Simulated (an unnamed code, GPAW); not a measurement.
# Geometry or basis: what sets the conductance of a Pb chain with a Cu atom bridging one bond

Wanted: T(E) of a Pb chain with a Cu atom bridging one bond at a relaxed geometry in two programs, beside the unrelaxed structure.

Program: GPAW 26.7.0 and the unnamed code. Level of theory: unnamed-code plane waves; relaxation of the junction with the lead ends held, in the first sound run; inputs show where later runs differ. Results are calculated unless marked as measured.

## 1. Set-up

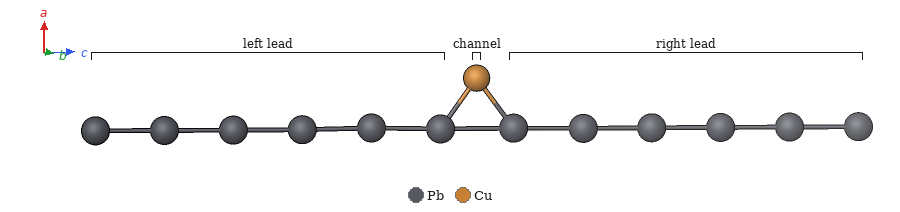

The starting structure, seen from the side, with the c axis across the page (lead dark grey, copper orange).

The cell holds 13 atoms: 12 Pb and 1 Cu. Cell: a = 9.000 Å, b = 9.000 Å, c = 35.000 Å, α = 90.0°, β = 90.0°, γ = 90.0°. Regions: left lead, 6 atoms (6 Pb); channel, 1 atom (1 Cu); right lead, 6 atoms (6 Pb). Vacuum lies along a and b. The structure is stacked along c, and the current runs across the ab planes.

## 2. Relaxing the atoms

Transmission follows bond lengths closely, so the atoms between the held lead ends are relaxed first, from a slightly shaken start that lets symmetry break.

The input, input.yaml:

```yaml
crystal:
  lattice:
    - [9.0, 0.0, 0.0]
    - [0.0, 9.0, 0.0]
    - [0.0, 0.0, 35.0]
  atoms:
    - { symbol: Pb, position: [0.5, 0.5, 0.0414285714] }
    - { symbol: Pb, position: [0.5, 0.5, 0.1242857143] }
    - { symbol: Pb, position: [0.5, 0.5, 0.2071428571] }
    - { symbol: Pb, position: [0.5, 0.5, 0.29] }
    - { symbol: Pb, position: [0.5060891885, 0.4897388936, 0.3736783406] }
    - { symbol: Pb, position: [0.5002321241, 0.5043941667, 0.4560448251] }
    - { symbol: Cu, position: [0.7326528661, 0.5001058125, 0.4995575176] }
    - { symbol: Pb, position: [0.5019349497, 0.5014403562, 0.543979852] }
    - { symbol: Pb, position: [0.4991756539, 0.5023981356, 0.6277465566] }
    - { symbol: Pb, position: [0.5, 0.5, 0.71] }
    - { symbol: Pb, position: [0.5, 0.5, 0.7928571429] }
    - { symbol: Pb, position: [0.5, 0.5, 0.8757142857] }
    - { symbol: Pb, position: [0.5, 0.5, 0.9585714286] }
kpoints:
  mp_grid: { grid: [1, 1, 2] }
hamiltonian:
  xc: pbe
scf:
  occupations: { method: fermi_dirac, width: 0.1 }
relax:
  f_tol: 0.03
  max_steps: 80
  constraints: [{ sites: [0, 1, 2, 3, 9, 10, 11, 12] }]
```

Launch:

```console
$ dft run input.yaml --threads 4 --pin off --max-ram 8192MiB --backend cpu --events-out ev --progress --plain --runs-dir out
```

Numbers of over 12 decimals in the logs are rounded to 6 here.

What it wrote:

```text
Engine: dft, aarch64-unknown-linux-gnu
Pseudopotentials: kind: paw
Pseudopotential: Pb, paw, valence charge 14, recommended cutoff 420 eV (normal), Pb.paw
Pseudopotential: Cu, paw, valence charge 19, recommended cutoff 420 eV (normal), Cu.paw
Functional definition: PBE
  parameter kappa = 0.804
  parameter beta = 0.066725
  exchange = pbe_x(kappa = kappa, mu = beta*pi^2/3)
  correlation = pbe_c(beta = beta)
Crystal: 13 atoms, lattice volume = 2835.000 Å³
Basis set: ecut = 420 eV, 55401 PW (Γ), exchange–correlation on 128×128×480 points (8 copies of the dense FFT grid, shifted against one another)
Bands: 113, of which v1, the nominal top of the filled ones, is band 94 counted from 1 (93 counted from 0)
Symmetry: 1 space group operations
Space group: P1 (ITA 1), of the structure as read, at distance tolerance 1.4e-4 Å
k-points: 2
Non-local potential: Pb, projectors of the file, l = 0: 2, l = 1: 2, l = 2: 2, l = 3: 2
Non-local potential: Cu, projectors of the file, l = 0: 3, l = 1: 2, l = 2: 3, l = 3: 1
PAW form: soft (Blöchl's): semilocal exchange-correlation on the pseudo side does not see the compensation charge
PAW one-centre angular grid: Pb, 590 points (default); XC on 64 Gauss nodes
PAW one-centre angular grid: Cu, 590 points (default); XC on 64 Gauss nodes
Initial density: superposition of atomic densities (neutral atoms: chi_scale 0, normalization atom), corrected by the library's trained network
Initial wavefunctions: pseudopotential atomic-orbital guess
Functional: x = pbe(κ = 0.804, μ = 0.219515), c = pbe(β = 0.066725)
SCF iter   1: F=—  HF=-149485.875303 eV  |F-HF|=—  |Δ(HF+E_count)|=         —  Δρ=1.28e-3  dr2=7.46e-1  ethr=1.77e-3  ⟨swp⟩=6.0  Hψ=881  notcnv=0
preconditioner: auto → LDOS  [metal: Δε(μ)=0.114 eV  Ē_g=5.540 eV  σ=0.100 eV  W_gap=0.27  n_scr=262 (ndim 8)  ℏωp=5.4 eV  f_vac=0.705  D(μ)=14.64/eV (n_scr^D=38)  β→1.0]
SCF iter   2: F=—  HF=-149485.846763 eV  |F-HF|=—  |Δ(HF+E_count)|=   2.85e-2  Δρ=8.68e-4  dr2=3.18e-2  ethr=3.99e-4  ⟨swp⟩=2.5  Hψ=290  notcnv=0
SCF iter   3: F=—  HF=-149485.855584 eV  |F-HF|=—  |Δ(HF+E_count)|=   8.82e-3  Δρ=1.40e-3  dr2=3.34e-2  ethr=1.70e-5  ⟨swp⟩=2.0  Hψ=432  notcnv=0
SCF iter   4: F=—  HF=-149485.849637 eV  |F-HF|=—  |Δ(HF+E_count)|=   5.95e-3  Δρ=5.45e-4  dr2=5.30e-3  ethr=1.70e-5  ⟨swp⟩=2.0  Hψ=443  notcnv=0
SCF iter   5: F=—  HF=-149485.849213 eV  |F-HF|=—  |Δ(HF+E_count)|=   4.23e-4  Δρ=8.18e-5  dr2=2.53e-4  ethr=2.84e-6  ⟨swp⟩=2.0  Hψ=395  notcnv=0
SCF iter   6: F=-149485.849200 eV  HF=-149485.849195 eV  |F-HF|=4.60e-6  |Δ(HF+E_count)|=   1.76e-5  Δρ=1.32e-5  dr2=7.46e-6  ethr=1.20e-8  ⟨swp⟩=4.0  Hψ=1048  notcnv=0
SCF 1 converged in 6 iterations: F = -149485.849200 eV  dr2 = 7.46e-6
  greatest PAW one-centre occupation: 1.000 electrons in one spin orbital (limit 2), on the Cu atom at site 6 (counted from 0), in its partial waves of l = 0
relax step   1: F+E_penalty+E_count = -149485.84920009 eV  Δ(F+E_penalty+E_count) = +0.000e0 eV  max|allowed force component| = 4.584e-1 eV/Å  Δτ_max = 0.0000 Å  (6 SCF iters, dr2 threshold 2.25e-5 eV, accepted)
Initial density: handed on by an earlier stage of this run
Initial wavefunctions: those handed on with the density
iter 1 solved again at ethr=5.26e-5 eV; its pass at ethr=3.10e-3 eV (dr2=9.83e-2 eV) is discarded
SCF iter   1: F=—  HF=-149485.901472 eV  |F-HF|=—  |Δ(HF+E_count)|=         —  Δρ=7.63e-4  dr2=9.76e-2  ethr=5.26e-5  ⟨swp⟩=1.5  Hψ=815  notcnv=0
preconditioner: auto → LDOS  [metal: Δε(μ)=0.111 eV  Ē_g=5.557 eV  σ=0.100 eV  W_gap=0.26  n_scr=262 (ndim 8)  ℏωp=5.4 eV  f_vac=0.701  D(μ)=14.46/eV (n_scr^D=38)  β→1.0]
SCF iter   2: F=—  HF=-149485.893007 eV  |F-HF|=—  |Δ(HF+E_count)|=   8.47e-3  Δρ=2.58e-4  dr2=6.19e-3  ethr=5.22e-5  ⟨swp⟩=2.0  Hψ=228  notcnv=0
SCF iter   3: F=—  HF=-149485.894011 eV  |F-HF|=—  |Δ(HF+E_count)|=   1.00e-3  Δρ=2.57e-4  dr2=1.71e-3  ethr=3.31e-6  ⟨swp⟩=2.0  Hψ=410  notcnv=0
SCF iter   4: F=—  HF=-149485.893820 eV  |F-HF|=—  |Δ(HF+E_count)|=   1.91e-4  Δρ=1.86e-4  dr2=5.96e-4  ethr=9.15e-7  ⟨swp⟩=2.0  Hψ=412  notcnv=0
SCF iter   5: F=—  HF=-149485.893717 eV  |F-HF|=—  |Δ(HF+E_count)|=   1.02e-4  Δρ=2.10e-5  dr2=2.09e-5  ethr=3.19e-7  ⟨swp⟩=2.0  Hψ=398  notcnv=0
SCF iter   6: F=-149485.893723 eV  HF=-149485.893722 eV  |F-HF|=1.20e-6  |Δ(HF+E_count)|=   4.69e-6  Δρ=6.89e-6  dr2=2.97e-6  ethr=7.02e-9  ⟨swp⟩=5.0  Hψ=792  notcnv=0
SCF 2 converged in 6 iterations: F = -149485.893723 eV  dr2 = 2.97e-6
relax step   2: F+E_penalty+E_count = -149485.89372294 eV  Δ(F+E_penalty+E_count) = -4.452e-2 eV  max|allowed force component| = 9.967e-2 eV/Å  Δτ_max = 0.1191 Å  (6 SCF iters, dr2 threshold 1.31e-5 eV, accepted)
SCF iter   1: F=—  HF=-149485.971346 eV  |F-HF|=—  |Δ(HF+E_count)|=         —  Δρ=2.05e-3  dr2=1.67e-1  ethr=2.09e-3  ⟨swp⟩=6.0  Hψ=599  notcnv=0
preconditioner: auto → LDOS  [metal: Δε(μ)=0.144 eV  Ē_g=5.510 eV  σ=0.100 eV  W_gap=0.34  n_scr=262 (ndim 8)  ℏωp=5.4 eV  f_vac=0.700  D(μ)=14.07/eV (n_scr^D=38)  β→1.0]
SCF iter   2: F=—  HF=-149485.953934 eV  |F-HF|=—  |Δ(HF+E_count)|=   1.74e-2  Δρ=1.88e-3  dr2=6.09e-2  ethr=8.93e-5  ⟨swp⟩=2.0  Hψ=486  notcnv=0
SCF iter   3: F=—  HF=-149485.955766 eV  |F-HF|=—  |Δ(HF+E_count)|=   1.83e-3  Δρ=1.34e-3  dr2=3.20e-2  ethr=3.26e-5  ⟨swp⟩=2.0  Hψ=452  notcnv=0
SCF iter   4: F=—  HF=-149485.949778 eV  |F-HF|=—  |Δ(HF+E_count)|=   5.99e-3  Δρ=3.88e-4  dr2=2.90e-3  ethr=1.71e-5  ⟨swp⟩=2.0  Hψ=425  notcnv=0
SCF iter   5: F=—  HF=-149485.949221 eV  |F-HF|=—  |Δ(HF+E_count)|=   5.57e-4  Δρ=6.62e-5  dr2=1.32e-4  ethr=1.55e-6  ⟨swp⟩=2.0  Hψ=393  notcnv=0
SCF iter   6: F=—  HF=-149485.949293 eV  |F-HF|=—  |Δ(HF+E_count)|=   7.23e-5  Δρ=1.50e-5  dr2=1.32e-5  ethr=7.04e-8  ⟨swp⟩=2.0  Hψ=415  notcnv=0
SCF iter   7: F=—  HF=-149485.949610 eV  |F-HF|=—  |Δ(HF+E_count)|=   3.17e-4  Δρ=3.67e-6  dr2=7.30e-7  ethr=7.03e-9  ⟨swp⟩=2.0  Hψ=375  notcnv=0
SCF iter   8: F=-149485.949611 eV  HF=-149485.949611 eV  |F-HF|=2.62e-9  |Δ(HF+E_count)|=   4.53e-7  Δρ=1.60e-6  dr2=9.77e-8  ethr=5.35e-11  ⟨swp⟩=6.0  Hψ=873  notcnv=0
SCF 3 converged in 8 iterations: F = -149485.949611 eV  dr2 = 9.77e-8
relax step   3: F+E_penalty+E_count = -149485.94961055 eV  Δ(F+E_penalty+E_count) = -5.589e-2 eV  max|allowed force component| = 1.798e-1 eV/Å  Δτ_max = 0.2000 Å  (8 SCF iters, accepted)
[...]
relax step   4: F+E_penalty+E_count = -149486.02258428 eV  Δ(F+E_penalty+E_count) = -7.297e-2 eV  max|allowed force component| = 1.635e-1 eV/Å  Δτ_max = 0.2000 Å  (7 SCF iters, dr2 threshold 2.02e-6 eV, accepted)
[...]
relax step   5: F+E_penalty+E_count = -149486.06512984 eV  Δ(F+E_penalty+E_count) = -4.255e-2 eV  max|allowed force component| = 6.719e-2 eV/Å  Δτ_max = 0.1948 Å  (6 SCF iters, dr2 threshold 2.21e-5 eV, accepted)
[...]
relax step   6: F+E_penalty+E_count = -149486.07383296 eV  Δ(F+E_penalty+E_count) = -8.703e-3 eV  max|allowed force component| = 2.473e-2 eV/Å  Δτ_max = 0.1125 Å  (8 SCF iters, accepted)
[...]
relax step   7: F+E_penalty+E_count = -149486.07442393 eV  Δ(F+E_penalty+E_count) = -5.910e-4 eV  max|allowed force component| = 8.179e-3 eV/Å  Δτ_max = 0.0413 Å  (7 SCF iters, accepted)
[...]
relax step   8: F+E_penalty+E_count = -149486.07459719 eV  Δ(F+E_penalty+E_count) = -1.733e-4 eV  max|allowed force component| = 5.048e-3 eV/Å  Δτ_max = 0.0324 Å  (7 SCF iters, accepted)
SCF iter   1: F=—  HF=-149486.074606 eV  |F-HF|=—  |Δ(HF+E_count)|=         —  Δρ=1.84e-4  dr2=8.63e-4  ethr=6.38e-6  ⟨swp⟩=4.0  Hψ=533  notcnv=0
preconditioner: auto → LDOS  [metal: Δε(μ)=0.163 eV  Ē_g=5.517 eV  σ=0.100 eV  W_gap=0.39  n_scr=262 (ndim 8)  ℏωp=5.4 eV  f_vac=0.698  D(μ)=14.93/eV (n_scr^D=38)  β→1.0]
SCF iter   2: F=—  HF=-149486.074461 eV  |F-HF|=—  |Δ(HF+E_count)|=   1.45e-4  Δρ=1.04e-4  dr2=4.29e-4  ethr=4.62e-7  ⟨swp⟩=3.0  Hψ=454  notcnv=0
SCF iter   3: F=—  HF=-149486.074390 eV  |F-HF|=—  |Δ(HF+E_count)|=   7.10e-5  Δρ=6.14e-5  dr2=7.25e-5  ethr=2.29e-7  ⟨swp⟩=2.0  Hψ=412  notcnv=0
SCF iter   4: F=—  HF=-149486.074728 eV  |F-HF|=—  |Δ(HF+E_count)|=   3.38e-4  Δρ=4.10e-5  dr2=3.21e-5  ethr=3.88e-8  ⟨swp⟩=2.0  Hψ=411  notcnv=0
SCF iter   5: F=—  HF=-149486.074725 eV  |F-HF|=—  |Δ(HF+E_count)|=   2.87e-6  Δρ=1.96e-5  dr2=7.44e-6  ethr=1.72e-8  ⟨swp⟩=2.0  Hψ=240  notcnv=0
SCF iter   6: F=—  HF=-149486.074724 eV  |F-HF|=—  |Δ(HF+E_count)|=   6.69e-7  Δρ=5.90e-6  dr2=7.09e-7  ethr=3.98e-9  ⟨swp⟩=2.0  Hψ=391  notcnv=0
SCF iter   7: F=-149486.074724 eV  HF=-149486.074724 eV  |F-HF|=3.55e-9  |Δ(HF+E_count)|=   8.92e-8  Δρ=4.67e-7  dr2=1.59e-8  ethr=5.35e-11  ⟨swp⟩=4.0  Hψ=946  notcnv=0
SCF 9 converged in 7 iterations: F = -149486.074724 eV  dr2 = 1.59e-8
relax step   9: F+E_penalty+E_count = -149486.07472437 eV  Δ(F+E_penalty+E_count) = -1.272e-4 eV  max|allowed force component| = 2.826e-3 eV/Å  Δτ_max = 0.0335 Å  (7 SCF iters, accepted)
SCF converged after 7 iterations
Free energy (F): -149486.074724 eV
Harris-Foulkes:  -149486.074724 eV  (|F-HF|=3.55e-9)
Internal energy: -149485.567181 eV  (E = F + TS)
E sigma→0 (E₀):  -149485.820953 eV
Entropy (-TS):   -0.507543 eV (-39.042 meV/atom)
Fermi energy:    -2.074708 eV
--- Per-component energies (eV) ---
  E_band       = -3297.759157
  E_kinetic    = 3755.912950
  E_local      = -45458.715011  (includes V_loc(G=0)·N_el)
  E_nonlocal   = 4593.588353
  E_hartree    = 19989.846439
  E_xc         = -2713.904643
  E_vxc        = -1671.070492  (∫ρ·V_xc dr)
  E_paw        = -126545.236642  (= ΣΔE_a)
  E_vpaw       = -4497.172445  (= ΣTr[D̂ρ^β])
  E_aug_tail   = 0.000871  (compensation charges beyond the density's cutoff)
  E_ewald      = -3107.059497
  E_smearing   = -0.507543  (= −TS)
  E_closure    = -0.000000  (closes the sum)
  Σ components = -149486.074724   (vs F -149486.074724, Δ=0.00e0)
--- Forces (eV/Å), atoms counted from 1 ---
  atom   1  Pb     0.01117809    -0.00027672    -0.07069596
  atom   2  Pb     0.00599017    -0.00107239    -0.05473795
  atom   3  Pb    -0.01133317     0.00110606     0.11467980
  atom   4  Pb    -0.00462295    -0.00076914     0.38607418
  atom   5  Pb    -0.00133705    -0.00005509    -0.00282615
  atom   6  Pb     0.00231042     0.00170020     0.00189124
  atom   7  Cu    -0.00243813    -0.00134955    -0.00001778
  atom   8  Pb     0.00185414     0.00179255     0.00087083
  atom   9  Pb    -0.00166632     0.00060639     0.00071181
  atom  10  Pb    -0.00285866    -0.00040430    -0.38811694
  atom  11  Pb    -0.01327497     0.00038194    -0.11489069
  atom  12  Pb     0.00738136    -0.00054932     0.05901629
  atom  13  Pb     0.00882148    -0.00113864     0.06804545
  max |Σ_I F_I| component: 2.80e-5 eV/Å
--- Relaxed structure (9 steps of the walk, 9 accepted, 0 SCFs on fresh bases) ---
  F+E_penalty+E_count = -149486.07472437 eV   max|allowed force component| = 2.826e-3 eV/Å
  atoms:
    - { symbol: Pb, position: [0.5, 0.5, 0.0414285714] }
    - { symbol: Pb, position: [0.5, 0.5, 0.124286] }
    - { symbol: Pb, position: [0.5, 0.5, 0.2071428571] }
    - { symbol: Pb, position: [0.5, 0.5, 0.290000] }
    - { symbol: Pb, position: [0.572626, 0.493698, 0.372853] }
    - { symbol: Pb, position: [0.438219, 0.501648, 0.454764] }
    - { symbol: Cu, position: [0.672241, 0.482379, 0.499420] }
    - { symbol: Pb, position: [0.439325, 0.501573, 0.544470] }
    - { symbol: Pb, position: [0.569805, 0.492697, 0.627039] }
    - { symbol: Pb, position: [0.5, 0.5, 0.71] }
    - { symbol: Pb, position: [0.5, 0.5, 0.7928571429] }
    - { symbol: Pb, position: [0.5, 0.5, 0.8757142857] }
    - { symbol: Pb, position: [0.5, 0.5, 0.9585714286] }
```

The job ended after 93 s (4 threads of Arm Neoverse V1, shared host; peak memory 3.5 GiB; 6 min of CPU time).

Relaxation path:

```csv
step,energy less that of the first step (eV),largest force component (eV/Å)
1,0.0000,0.4584
2,-0.0445,0.0997
3,-0.1004,0.1798
4,-0.1734,0.1635
5,-0.2159,0.0672
6,-0.2246,0.0247
7,-0.2252,0.0082
8,-0.2254,0.0050
9,-0.2255,0.0028
```

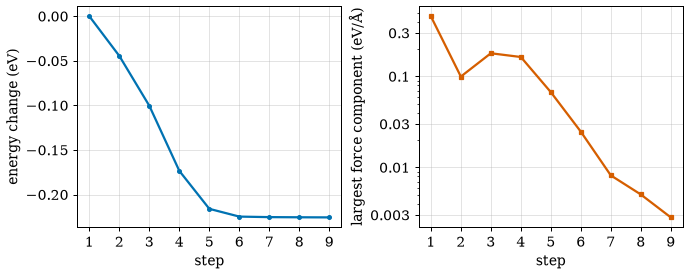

Energy and largest force along the relaxation.

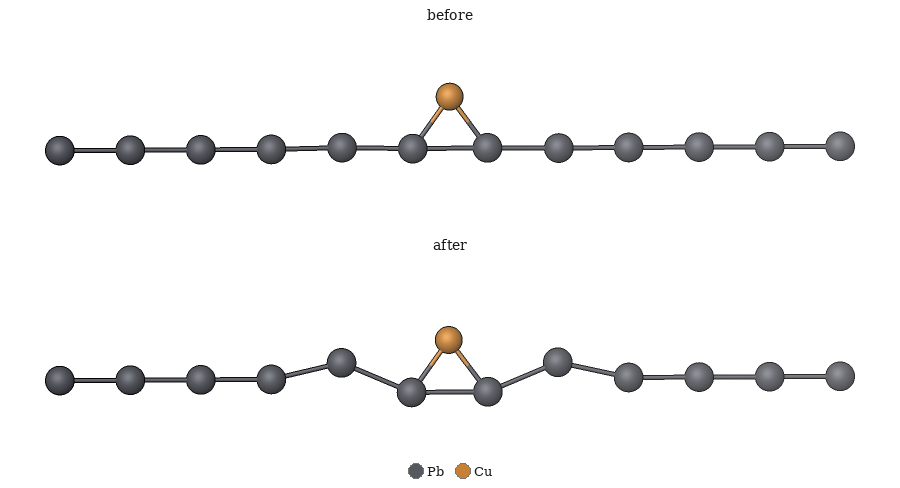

The structure before and after the relaxation, drawn at the same scale.

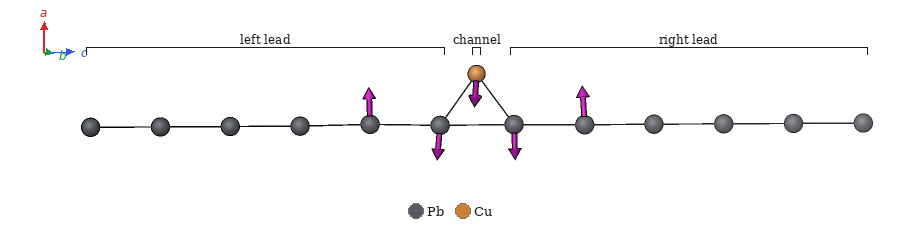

Displacements in the relaxation, exaggerated; the longest in the cell stands for 0.64 Å.

The atoms that moved most (Å):

| atom | dx | dy | dz | length |
| --- | --- | --- | --- | --- |
| Pb9 | 0.636 | -0.087 | -0.025 | 0.642 |
| Pb5 | 0.599 | 0.036 | -0.029 | 0.601 |
| Cu7 | -0.544 | -0.160 | -0.005 | 0.567 |
| Pb8 | -0.563 | 0.001 | 0.017 | 0.564 |
| Pb6 | -0.558 | -0.025 | -0.045 | 0.560 |

This step gave:

| Property | Result |
| --- | --- |
| free energy | -149486.0747 eV |
| smearing term TS | 0.5075 eV |
| symmetry operations | 1 |

The relaxation lowered the energy of the cell by 0.226 eV.

(Part 1 of 4 ends here.)

[Logs are printed without paths, hosts, clocks, repeated set-up lines and the standing remarks that a program may print on its own settings, such as how far it seeks lower states.]

[Hosts, paths, dates, database ids (printed as entryN), source tags and the programs' standing remarks are cut or masked in the printed files.]
